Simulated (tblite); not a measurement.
# CH3F3Si (SiMeF3): GFN2-xTB

Aim: the energy change on altering one bond length of CH3F3Si (SiMeF3) at GFN2-xTB, from 2 runs. 

The results are computed with tblite 0.8.0.

18 further runs of the same task are left out: 18 set aside as unsound or not needed.

**1. The system as given**

CH3F3Si has 8 atoms, charge 0, and is taken as a singlet. As SMILES, `C[Si](F)(F)F`. The shape is that of a GFN2-xTB optimisation.

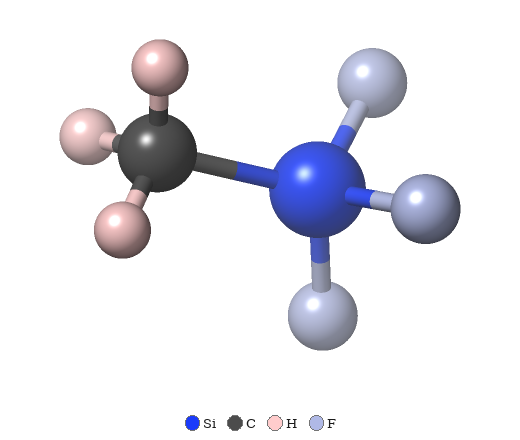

The structure, seen from a chosen angle (silicon blue, carbon dark grey, hydrogen pink, fluorine light blue).

**2. Energy and forces at GFN2-xTB**

File run.py:

```python
"""GFN2-xTB energy and gradient"""
import json
import numpy as np
from tblite.interface import Calculator

symbols = ["Si", "C", "H", "H", "H", "F", "F", "F"]
numbers = np.array([14, 6, 1, 1, 1, 9, 9, 9])
positions = np.array([  # bohr
    [-0.002816, 0.005480, -1.583534],
    [0.003534, -0.005310, 1.950878],
    [-1.905127, 0.099532, 2.700154],
    [1.053485, 1.592926, 2.699455],
    [0.867044, -1.716306, 2.690592],
    [2.725533, -0.037813, -2.828618],
    [-1.336263, 2.398743, -2.803541],
    [-1.405389, -2.337251, -2.825386],
])

tb = Calculator("GFN2-xTB", numbers, positions, charge=0, uhf=0)
tb.set("accuracy", 0.1)
tb.add("spin-polarization", 1.0)
res = tb.singlepoint()

print(f"total energy: {res.get('energy') * 27.211386:.8f} eV")
eps = np.atleast_2d(res.get("orbital-energies")) * 27.211386
occ = np.atleast_2d(res.get("orbital-occupations"))
filled = occ.sum(axis=0) if eps.shape[0] == 1 else occ[0]
homo = np.nonzero(filled > 0.5)[0].max()
print("  MO   occupation   energy/eV")
for i in range(max(0, homo - 4), min(eps.shape[1], homo + 5)):
    print(f"{i + 1:4d} {filled[i]:10.4f} {eps[0, i]:12.4f}")
mu = res.get("dipole") * 2.541746
print(f"Dipole moment: {np.linalg.norm(mu):.4f} D, components " + " ".join(f"{c:.4f}" for c in mu))
q = res.get("charges")
g = res.get("gradient")
print("atom     charge      dE/dx        dE/dy        dE/dz   (Eh/bohr)")
for i, s in enumerate(symbols):
    print(f"{s:<2}{i + 1:<3} {q[i]:9.4f} {g[i, 0]:12.7f} {g[i, 1]:12.7f} {g[i, 2]:12.7f}")
print(f"gradient norm {np.linalg.norm(g):.6f} Eh/bohr")
out = {k: np.asarray(res.get(k)).tolist() for k in ("energy", "gradient", "charges", "dipole", "orbital-energies", "orbital-occupations")}
out.update(symbols=symbols, positions=(positions * 0.529177210903).tolist())
json.dump(out, open("results.json", "w"))
```

Started as:

```sh
python run.py
```

Standard output:

```text
------------------------------------------------------------
  cycle        total energy    energy error   density error
------------------------------------------------------------
      1     -19.41969352868  -1.9528493E+01   1.7550314E-01
      2     -19.74620929404  -3.2651577E-01   1.0112153E-01
      3     -19.77131874443  -2.5109450E-02   4.9091847E-02
      4     -19.77598913897  -4.6703945E-03   1.2584890E-02
      5     -19.77704712770  -1.0579887E-03   7.7573546E-03
      6     -19.77762362903  -5.7650133E-04   2.1400774E-03
      7     -19.77763341116  -9.7821323E-06   1.5111688E-03
      8     -19.77766836383  -3.4952670E-05   3.2184230E-04
      9     -19.77766973196  -1.3681243E-06   5.9171302E-05
     10     -19.77766965408   7.7878227E-08   7.6967690E-05
     11     -19.77766972685  -7.2764983E-08   2.0279497E-05
     12     -19.77766973313  -6.2845125E-09   4.4537403E-07
------------------------------------------------------------

 total:                                   0.013 sec
total energy: -538.17780529 eV
  MO   occupation   energy/eV
  12     1.0000     -14.2572
  13     1.0000     -14.2441
  14     1.0000     -13.6032
  15     1.0000     -13.6016
  16     1.0000     -12.8075
  17     0.0000      -4.2742
  18     0.0000      -4.2585
  19     0.0000      -2.8982
  20     0.0000       0.6596
Dipole moment: 3.2024 D, components 0.0054 -0.0017 3.2024
atom     charge      dE/dx        dE/dy        dE/dz   (Eh/bohr)
Si1      0.7030   -0.0000242    0.0002696   -0.0001048
C 2     -0.2028   -0.0002663    0.0002572    0.0001828
H 3      0.0681    0.0002955   -0.0000340   -0.0001029
H 4      0.0681   -0.0000666   -0.0001530   -0.0000726
H 5      0.0679   -0.0000003   -0.0000572    0.0000455
F 6     -0.2347   -0.0000556   -0.0001188   -0.0000325
F 7     -0.2346    0.0000217   -0.0000798    0.0001299
F 8     -0.2349    0.0000959   -0.0000841   -0.0000454
gradient norm 0.000673 Eh/bohr
```

Wall time 0.31 s (1 thread of Intel Xeon at 2.50GHz (Skylake/Cascade Lake), shared host).

**3. The distorted shape, same level**

File calc.py:

```python
# GFN2-xTB energy and gradient
import json
import numpy as np
from tblite.interface import Calculator
from tblite.interface import symbols_to_numbers

geometry = """
Si     0.592274     0.994670    -0.312245
C      0.595634     0.988960     1.558085
H     -0.414386     1.044440     1.954585
H      1.151244     1.834710     1.954215
H      1.052584     0.083540     1.949525
F      2.036054     0.971760    -0.971115
F     -0.113356     2.261130    -0.957845
F     -0.743700    -1.236820    -1.495130
"""
lines = [l.split() for l in geometry.strip().splitlines()]
symbols = [l[0] for l in lines]
numbers = np.array(symbols_to_numbers(symbols))
positions = np.array([l[1:4] for l in lines], float) / 0.529177210903

xtb = Calculator("GFN2-xTB", numbers, positions, charge=0, uhf=0)
xtb.set("verbosity", 0)
xtb.set("accuracy", 0.1)
xtb.add("spin-polarization", 1.0)
res = xtb.singlepoint()

print(f"Energy: {res.get('energy') * 627.5095:.8f} kcal/mol")
eps = np.atleast_2d(res.get("orbital-energies")) * 27.211386
occ = np.atleast_2d(res.get("orbital-occupations"))
filled = occ.sum(axis=0) if eps.shape[0] == 1 else occ[0]
homo = np.nonzero(filled > 0.5)[0].max()
print(f"HOMO {eps[0, homo]:.4f} eV")
if homo + 1 < eps.shape[1]:
    print(f"LUMO {eps[0, homo + 1]:.4f} eV, gap {eps[0, homo + 1] - eps[0, homo]:.4f} eV")
mu = res.get("dipole") * 2.541746
print(f"|mu|: {np.linalg.norm(mu):.4f} D, components " + " ".join(f"{c:.4f}" for c in mu))
q = res.get("charges")
g = res.get("gradient")
print("atom     charge      dE/dx        dE/dy        dE/dz   (Eh/bohr)")
for i, s in enumerate(symbols):
    print(f"{s:<2}{i + 1:<3} {q[i]:9.4f} {g[i, 0]:12.7f} {g[i, 1]:12.7f} {g[i, 2]:12.7f}")
print(f"gradient norm {np.linalg.norm(g):.6f} Eh/bohr")
out = {k: np.asarray(res.get(k)).tolist() for k in ("energy", "gradient", "charges", "dipole", "orbital-energies", "orbital-occupations")}
out.update(symbols=symbols, positions=(positions * 0.529177210903).tolist())
json.dump(out, open("results.json", "w"))
```

Started as:

```sh
python calc.py
```

Standard output:

```text
Energy: -12322.32295569 kcal/mol
HOMO -10.4732 eV
LUMO -9.4160 eV, gap 1.0572 eV
|mu|: 7.2230 D, components 2.3446 3.8898 5.6165
atom     charge      dE/dx        dE/dy        dE/dz   (Eh/bohr)
Si1      0.7003    0.0127134    0.0213865    0.0141249
C 2     -0.1865    0.0036310    0.0066716   -0.0010073
H 3      0.1028    0.0012868    0.0004693   -0.0000882
H 4      0.0992   -0.0014690   -0.0022066    0.0028179
H 5      0.1032    0.0000248    0.0009885   -0.0001442
F 6     -0.1739    0.0042466    0.0005356    0.0012711
F 7     -0.1741   -0.0014606    0.0038595    0.0014540
F 8     -0.4710   -0.0189731   -0.0317045   -0.0184282
gradient norm 0.051370 Eh/bohr
```

Wall time 0.54 s (1 thread of Intel Xeon at 2.50GHz (Skylake/Cascade Lake), shared host).

**4. What came out**

Level: GFN2-xTB.

| quantity | value |
| --- | --- |
| first shape: total energy | -19.77767 Eh |
| first shape: dipole moment | 3.20 D |
| first shape: HOMO energy | -12.81 eV |
| first shape: LUMO energy | -4.27 eV |
| first shape: HOMO–LUMO gap | 8.53 eV |
| first shape: largest force on an atom | 0.021 eV/Å |
| distorted shape: total energy | -19.63687 Eh |
| distorted shape: dipole moment | 7.22 D |
| distorted shape: HOMO energy | -10.47 eV |
| distorted shape: LUMO energy | -9.42 eV |
| distorted shape: HOMO–LUMO gap | 1.06 eV |
| distorted shape: largest force on an atom | 2.123 eV/Å |
| energy change with the Si1–F8 bond stretched from 1.587 to 2.857 Å | 3.831 eV |

**Reading.** With the Si1–F8 bond stretched from 1.587 to 2.857 Å the energy rises by 3.83 eV (370 kJ/mol). Mulliken charges (first shape) run from -0.23 on F8 to +0.70 on Si1. Mulliken charges (distorted shape) run from -0.47 on F8 to +0.70 on Si1.
